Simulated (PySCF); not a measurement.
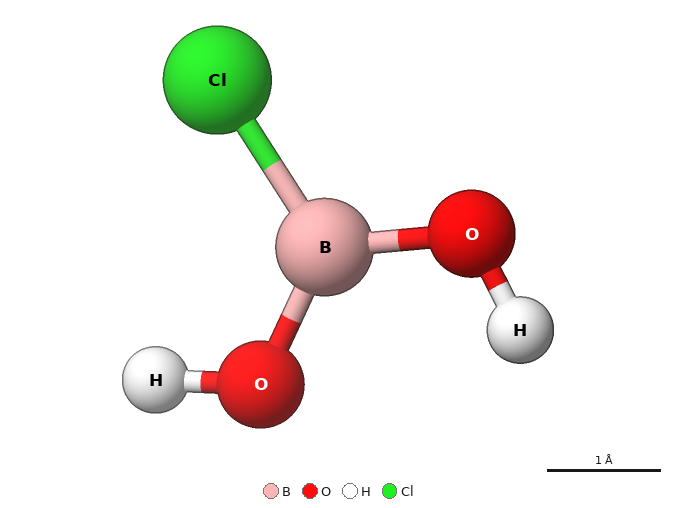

Every bond is drawn as one stick, whatever its order.

The computed structure is the end point of a PBE0-D4/def2-TZVP optimisation. No frequency run is at hand to confirm it as a minimum.

Description:

Formula BClH2O2. The point group is Cs. All atoms lie on one plane. Coordination: 1 B trigonal planar; 2 O bent.

Timing: the PBE0-D4/def2-TZVP run behind this (6 atoms in its input) needed 2.4 min of wall time on 4 threads of Arm Neoverse V1. The host was shared with other jobs.
